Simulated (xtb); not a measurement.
# Energy and gradient calculation of C3H8AlAs

System: C3H8AlAs, SMILES C=CC[AsH][AlH2].
Method: GFN1-xTB (xtb 6.7.1).

The geometry comes from this level: GFN2-xTB.

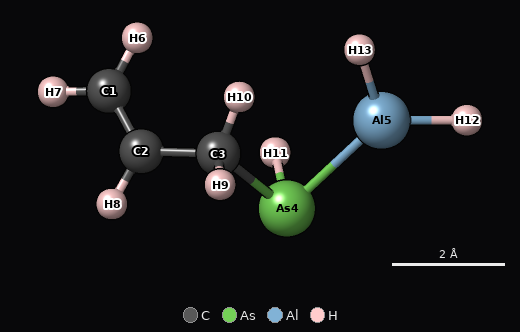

**Figure 1.** The structure (ball-and-stick view, seen on its broad side; atoms are numbered from 1 in the order of the input). Sticks mark near contacts.

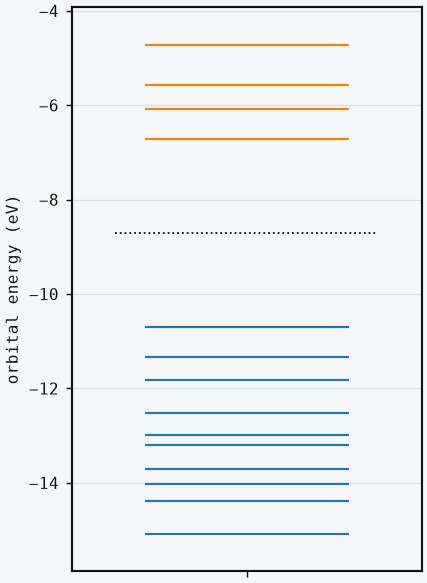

**Figure 2.** Orbital energies near the frontier; the dotted line parts filled from empty levels, and levels within 0.02 eV of each other stand side by side. Highest filled −10.71 eV, lowest empty −6.73 eV, 3.98 eV apart.

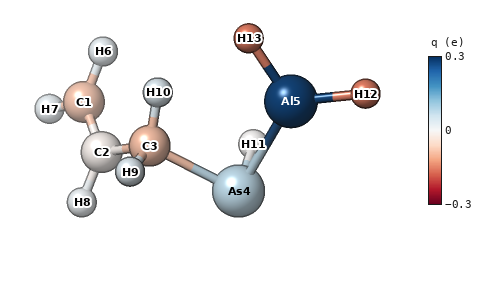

**Figure 3.** Mulliken charges, as the colour of each atom (ball-and-stick view, seen at a tilt; atoms are numbered from 1 in the order of the input). By element: C −0.10 to −0.02, As +0.08, Al +0.28 and H −0.15 to +0.04 e.

The input that produced these results follows, with the program's output.

The input (start.xyz):
```
13

C     -2.20583000    -0.31596000    -0.62981000
C     -1.30003000    -1.03809000     0.00764000
C     -0.09327000    -0.47853000     0.66346000
As     1.57428000    -0.93295000    -0.39990000
Al     2.39595000     1.24063000     0.26511000
H     -2.13032000     0.75828000    -0.69120000
H     -3.06086000    -0.76386000    -1.10658000
H     -1.39822000    -2.11770000     0.05334000
H      0.04656000    -0.92714000     1.65215000
H     -0.18713000     0.60864000     0.78297000
H      1.11509000    -0.16414000    -1.63975000
H      3.81898000     1.85812000     0.10925000
H      1.42479000     2.27271000     0.93331000
```

Command:
```bash
xtb -c 0 --gfn 1 --grad --json -P 1 -- start.xyz > out.txt 2> xtb.err
```

Log:
```
* xtb version 6.7.1
   ID    Z sym.   atoms
    1    6 C      1-3
    2   33 As     4
    3   13 Al     5
    4    1 H      6-13

           -------------------------------------------------
          |                Calculation Setup                |
           -------------------------------------------------

          program call               : xtb -c 0 --gfn 1 --grad --json -P 1 -- start.xyz
          coordinate file            : start.xyz
          omp threads                :                     1

           -------------------------------------------------
          |                 G F N 1 - x T B                 |
           -------------------------------------------------

      * Hamiltonian:
        H0-scaling (s, p, d)           1.850000    2.250000    2.000000
        zeta-weighting                 0.000000
      * Dispersion:
        s8                             2.400000
        a1                             0.630000
        a2                             5.000000
        s9                             0.000000
      * Repulsion:
        kExp                           1.500000
        rExp                           1.000000
      * Coulomb:
        alpha                          2.000000
        third order                    atomic
        anisotropic                    false
      * Halogen bond correction:
        rad-scale                      1.300000
        damping                        0.440000

          ...................................................
          :                      SETUP                      :
          :.................................................:
          :  # basis functions                  48          :
          :  # atomic orbitals                  46          :
          :  # shells                           28          :
          :  # electrons                        28          :
          :  # halogen bonds                     0          :
          :  max. iterations                   250          :
          :  Hamiltonian                  GFN1-xTB          :
          :  restarted?                      false          :
          :  GBSA solvation                  false          :
          :  PC potential                    false          :
          :  electronic temp.          300.0000000     K    :
          :  accuracy                    1.0000000          :
          :  -> integral cutoff          0.2500000E+02      :
          :  -> integral neglect         0.1000000E-07      :
          :  -> SCF convergence          0.1000000E-05 Eh   :
          :  -> wf. convergence          0.2000000E-04 e    :
          :  Broyden damping             0.4000000          :
          :  net charge                          0          :
          :  unpaired electrons                  0          :
          ...................................................

 iter      E             dE          RMSdq      gap      omega  full diag
   1    -14.0825349 -0.140825E+02  0.739E+00    4.45       0.0  T
   2    -13.5033310  0.579204E+00  0.674E+00    2.48       1.0  T
   3    -13.6368809 -0.133550E+00  0.530E+00    2.84       1.0  T
   4    -14.3814005 -0.744520E+00  0.115E+00    3.32       1.0  T
   5    -14.4237195 -0.423190E-01  0.356E-01    3.88       1.0  T
   6    -14.4215230  0.219651E-02  0.356E-01    4.02       1.0  T
   7    -14.4239405 -0.241744E-02  0.495E-02    3.97       1.0  T
   8    -14.4240130 -0.725236E-04  0.635E-03    3.98       4.4  T
   9    -14.4240130 -0.431398E-07  0.477E-03    3.98       5.8  T
  10    -14.4240134 -0.388476E-06  0.150E-03    3.98      18.5  T
  11    -14.4240135 -0.294804E-07  0.101E-03    3.98      27.4  T
  12    -14.4240135 -0.265340E-07  0.433E-05    3.98     640.8  T
  13    -14.4240135 -0.319389E-10  0.286E-06    3.98    9707.6  T

   *** convergence criteria satisfied after 13 iterations ***

         #    Occupation            Energy/Eh            Energy/eV
      -------------------------------------------------------------
         1        2.0000           -0.7299680             -19.8634
       ...           ...                  ...                  ...
         8        2.0000           -0.5040851             -13.7169
         9        2.0000           -0.4852052             -13.2031
        10        2.0000           -0.4770135             -12.9802
        11        2.0000           -0.4603161             -12.5258
        12        2.0000           -0.4342117             -11.8155
        13        2.0000           -0.4165983             -11.3362
        14        2.0000           -0.3935016             -10.7077 (HOMO)
        15                         -0.2472533              -6.7281 (LUMO)
        16                         -0.2238586              -6.0915
        17                         -0.2049954              -5.5782
        18                         -0.1737064              -4.7268
        19                         -0.1326402              -3.6093
       ...                                ...                  ...
        46                          1.3757208              37.4353
      -------------------------------------------------------------
                  HL-Gap            0.1462484 Eh            3.9796 eV
             Fermi-level           -0.3203774 Eh           -8.7179 eV

 SCC (total)                   0 d,  0 h,  0 min,  0.009 sec
 SCC setup                      ...        0 min,  0.000 sec (  0.715%)
 Dispersion                     ...        0 min,  0.000 sec (  0.348%)
 classical contributions        ...        0 min,  0.000 sec (  0.155%)
 integral evaluation            ...        0 min,  0.002 sec ( 23.106%)
 iterations                     ...        0 min,  0.003 sec ( 33.219%)
 molecular gradient             ...        0 min,  0.004 sec ( 41.540%)
 printout                       ...        0 min,  0.000 sec (  0.819%)

         :::::::::::::::::::::::::::::::::::::::::::::::::::::
         ::                     SUMMARY                     ::
         :::::::::::::::::::::::::::::::::::::::::::::::::::::
         :: total energy             -14.257370628449 Eh    ::
         :: gradient norm              0.023781753437 Eh/a0 ::
         :: HOMO-LUMO gap              3.979620807341 eV    ::
         ::.................................................::
         :: SCC energy               -14.424013485203 Eh    ::
         :: -> electrostatic           0.008416853665 Eh    ::
         :: repulsion energy           0.171820774514 Eh    ::
         :: dispersion energy         -0.005177917760 Eh    ::
         :: halogen bond corr.         0.000000000000 Eh    ::
         :: add. restraining           0.000000000000 Eh    ::
         :: total charge              -0.000000000000 e     ::
         :::::::::::::::::::::::::::::::::::::::::::::::::::::

           -------------------------------------------------
          |                Property Printout                |
           -------------------------------------------------

    * Orbital Energies and Occupations

         #    Occupation            Energy/Eh            Energy/eV
      -------------------------------------------------------------
         1        2.0000           -0.7299680             -19.8634
         2        2.0000           -0.6470728             -17.6077
         3        2.0000           -0.6209433             -16.8967
         4        2.0000           -0.5886996             -16.0193
         5        2.0000           -0.5540460             -15.0764
         6        2.0000           -0.5289355             -14.3931
         7        2.0000           -0.5156105             -14.0305
         8        2.0000           -0.5040851             -13.7169
         9        2.0000           -0.4852052             -13.2031
        10        2.0000           -0.4770135             -12.9802
        11        2.0000           -0.4603161             -12.5258
        12        2.0000           -0.4342117             -11.8155
        13        2.0000           -0.4165983             -11.3362
        14        2.0000           -0.3935016             -10.7077 (HOMO)
        15                         -0.2472533              -6.7281 (LUMO)
        16                         -0.2238586              -6.0915
        17                         -0.2049954              -5.5782
        18                         -0.1737064              -4.7268
        19                         -0.1326402              -3.6093
        20                         -0.1230590              -3.3486
        21                         -0.1208510              -3.2885
        22                         -0.1008777              -2.7450
        23                         -0.0858286              -2.3355
        24                         -0.0745271              -2.0280
        25                         -0.0583656              -1.5882
       ...                                ...                  ...
        46                          1.3757208              37.4353
      -------------------------------------------------------------
                  HL-Gap            0.1462484 Eh            3.9796 eV
             Fermi-level           -0.3203774 Eh           -8.7179 eV

  Mulliken/CM5 charges         n(s)   n(p)   n(d)
     1C    -0.09798 -0.20185   1.039  3.059  0.000
     2C    -0.01565 -0.07863   1.070  2.946  0.000
     3C    -0.09433 -0.18478   1.058  3.036  0.000
     4As    0.08303  0.02773   1.821  3.116 -0.020
     5Al    0.28144  0.09357   1.356  1.092  0.271
     6H     0.03000  0.08402   0.970  0.000  0.000
     7H     0.03049  0.08395   0.970  0.000  0.000
     8H     0.02065  0.07712   0.979  0.000  0.000
     9H     0.03353  0.08982   0.966  0.000  0.000
    10H     0.04039  0.10033   0.960  0.000  0.000
    11H    -0.00379  0.06011   1.004  0.000  0.000
    12H    -0.15404 -0.07532   1.154  0.000  0.000
    13H    -0.15375 -0.07607   1.154  0.000  0.000

Wiberg/Mayer (AO) data.
largest (>0.10) Wiberg bond orders for each atom

 ---------------------------------------------------------------------------
     #   Z sym  total        # sym  WBO       # sym  WBO       # sym  WBO
 ---------------------------------------------------------------------------
     1   6 C    3.994 --     2 C    1.940     7 H    0.979     6 H    0.973
     2   6 C    3.992 --     1 C    1.940     3 C    1.062     8 H    0.972
     3   6 C    3.994 --     2 C    1.062     9 H    0.965    10 H    0.949
                             4 As   0.893
     4  33 As   2.988 --     5 Al   0.986    11 H    0.910     3 C    0.893
     5  13 Al   2.906 --     4 As   0.986    12 H    0.839    13 H    0.836
     6   1 H    1.003 --     1 C    0.973
     7   1 H    1.006 --     1 C    0.979
     8   1 H    1.005 --     2 C    0.972
     9   1 H    1.004 --     3 C    0.965
    10   1 H    1.008 --     3 C    0.949
    11   1 H    1.003 --     4 As   0.910
    12   1 H    0.973 --     5 Al   0.839
    13   1 H    0.976 --     5 Al   0.836
 ---------------------------------------------------------------------------

Topologies differ in total number of bonds
Writing topology from bond orders to xtbtopo.mol

 dipole moment from electron density (au)
     X       Y       Z
  -0.1857  -0.2294   0.1062  total (Debye):    0.797

           -------------------------------------------------
          | TOTAL ENERGY              -14.257370628449 Eh   |
          | GRADIENT NORM               0.023781753437 Eh/α |
          | HOMO-LUMO GAP               3.979620807341 eV   |
           -------------------------------------------------

------------------------------------------------------------------------
------------------------------------------------------------------------
 total:
 *  cpu-time:     0 d,  0 h,  0 min,  0.013 sec
 * ratio c/w:     1.000 speedup
 SCF:
 *  cpu-time:     0 d,  0 h,  0 min,  0.009 sec
 * ratio c/w:     1.000 speedup
```

Standard error:
```
normal termination of xtb
```

Results in brief:

```tsv
quantity	value
outcome	converged
electrons treated	28
total energy	−14.257371 hartree
dispersion energy	−0.005178 hartree
basis functions	48
largest force	0.841 eV/Å
HOMO	−10.71 eV
LUMO	−6.73 eV
dipole moment	0.80 D
hardware	1 thread of AMD EPYC (Zen 5), 64 GiB of memory available, shared host
peak memory	0.075 GiB
```
